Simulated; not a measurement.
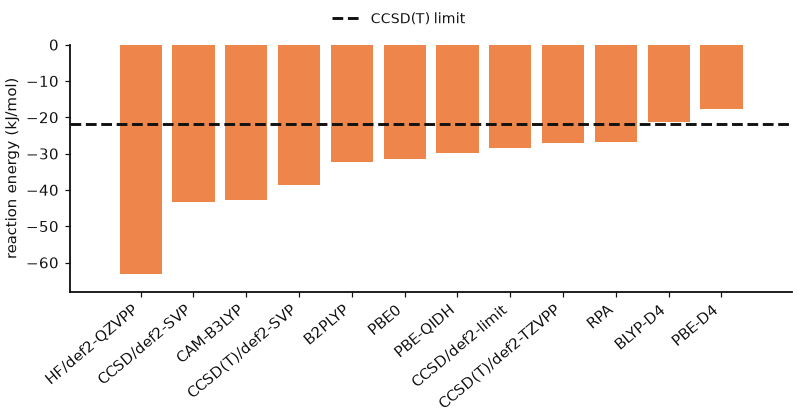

Electronic reaction energy of InBH₂OCl₂ ([OH][InH][B](Cl)Cl) + H₂ ([H][H]) → InH₃O ([OH][InH2]) + BHCl₂ (ClBCl) (SMILES in brackets) at several levels (functionals in def2-TZVPP unless a basis is named), isolated molecules at PBE0-D4 triple-zeta geometries, minima by their frequencies, no zero-point or thermal terms. The line is frozen-core CCSD(T) at the basis limit (MP2 extrapolated from triple and quadruple zeta, plus CCSD(T) less MP2 in a smaller set). B2PLYP, PBE-QIDH and RPA hold a correlation term that converges slowly with the basis, so part of the distance to the limit is basis error. No dispersion term is added to CAM-B3LYP, B2PLYP, PBE0 and PBE-QIDH. The distance of CCSD/def2-SVP, CCSD(T)/def2-SVP and CCSD(T)/def2-TZVPP to the limit includes basis error. Core potentials past Kr. The limit lies 5.3 kJ/mol from CCSD(T)/def2-TZVPP, so the line itself is uncertain by a part of that.

**Which level comes closest to the line (CCSD(T) limit), and which misses most?**

Closest BLYP-D4 (−21.2 kJ/mol), against −21.9 kJ/mol; farthest HF/def2-QZVPP (−63.1 kJ/mol).

**Give the values.**

```csv
level,kJ/mol,less CCSD(T) limit
HF/def2-QZVPP,−63.1,−41.2
CCSD/def2-SVP,−43.3,−21.5
CAM-B3LYP,−42.7,−20.8
CCSD(T)/def2-SVP,−38.6,−16.7
B2PLYP,−32.4,−10.5
PBE0,−31.4,−9.5
PBE-QIDH,−29.7,−7.8
CCSD/def2-limit,−28.6,−6.7
CCSD(T)/def2-TZVPP,−27.2,−5.3
RPA,−26.8,−4.9
BLYP-D4,−21.2,0.7
PBE-D4,−17.8,4.1
CCSD(T) limit,−21.9,0.0
```

Caveats: outer-core shells are correlated without core-valence functions, which makes the correlated values less sure; spin-orbit coupling is left out, and with In it can shift these values; one conformer of each flexible molecule.
